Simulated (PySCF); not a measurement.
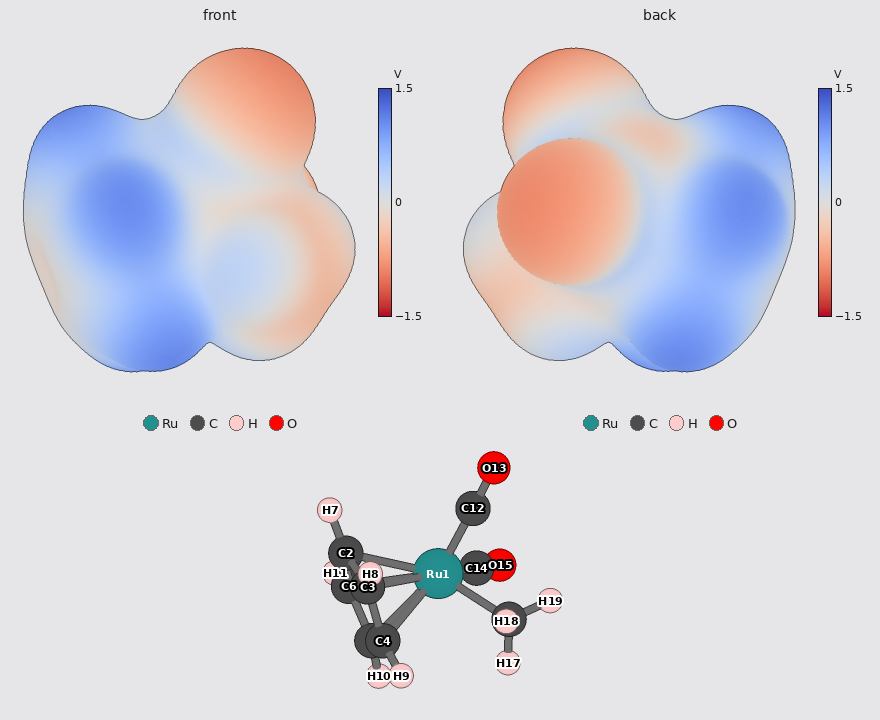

The picture shows: C₈H₈O₂Ru (RuCp(CO)2Me). The molecular electrostatic potential painted on the density surface at 0.001 e/bohr³, seen from the front and from behind; the colour scale runs from red (negative) to blue (positive). The bare structure is drawn below in the same view.

Geometry: PBE0-D3(BJ)/def2-SVP; core potentials replace the inner electrons of Ru.

Method: PBE0/def2-SVPD, SCF density, gas phase, scalar-relativistic core potentials on the heavy atoms (PySCF 2.14.0).

```yaml
atoms:
  - { symbol: Ru, position_ang: [0.0700, 0.2680, -0.4488] }
  - { symbol: C, position_ang: [1.2830, 0.9050, 1.3571] }
  - { symbol: C, position_ang: [1.1769, -0.5279, 1.3614] }
  - { symbol: C, position_ang: [-0.1967, -0.8581, 1.5080] }
  - { symbol: C, position_ang: [-0.9470, 0.3470, 1.5714] }
  - { symbol: C, position_ang: [-0.0207, 1.4416, 1.4859] }
  - { symbol: H, position_ang: [2.2074, 1.4755, 1.2826] }
  - { symbol: H, position_ang: [2.0054, -1.2312, 1.3005] }
  - { symbol: H, position_ang: [-0.6111, -1.8646, 1.5334] }
  - { symbol: H, position_ang: [-2.0254, 0.4253, 1.6963] }
  - { symbol: H, position_ang: [-0.2774, 2.4991, 1.5244] }
  - { symbol: C, position_ang: [1.3733, 0.2565, -1.7571] }
  - { symbol: O, position_ang: [2.2001, 0.2476, -2.5550] }
  - { symbol: C, position_ang: [-1.0253, 1.3077, -1.5110] }
  - { symbol: O, position_ang: [-1.7170, 1.9644, -2.1519] }
  - { symbol: C, position_ang: [-0.7728, -1.4274, -1.4103] }
  - { symbol: H, position_ang: [-1.7812, -1.5991, -1.0046] }
  - { symbol: H, position_ang: [-0.1460, -2.3063, -1.1962] }
  - { symbol: H, position_ang: [-0.8582, -1.3296, -2.5015] }
```

Question: Which sites attract a positive test charge, and which a negative one?

Answer: A positive charge is drawn to the negative regions and a negative charge to the positive ones. The most negative region (about −0.8 V, or −18 kcal/mol for a unit charge) lies over O13 and O15, the most positive (about +1.0 V, or +23 kcal/mol for a unit charge) over the H atoms.

Question: How polar is the molecule by this calculation?

Answer: Its dipole moment is 3.47 D.

The TDDFT PBE0/def2-SVPD run behind this (19 atoms in its input) took 1.8 min of wall time on one thread of Intel Xeon 6975P-C, with a peak memory of 1.5 GiB. The host was shared, so the time is rough.
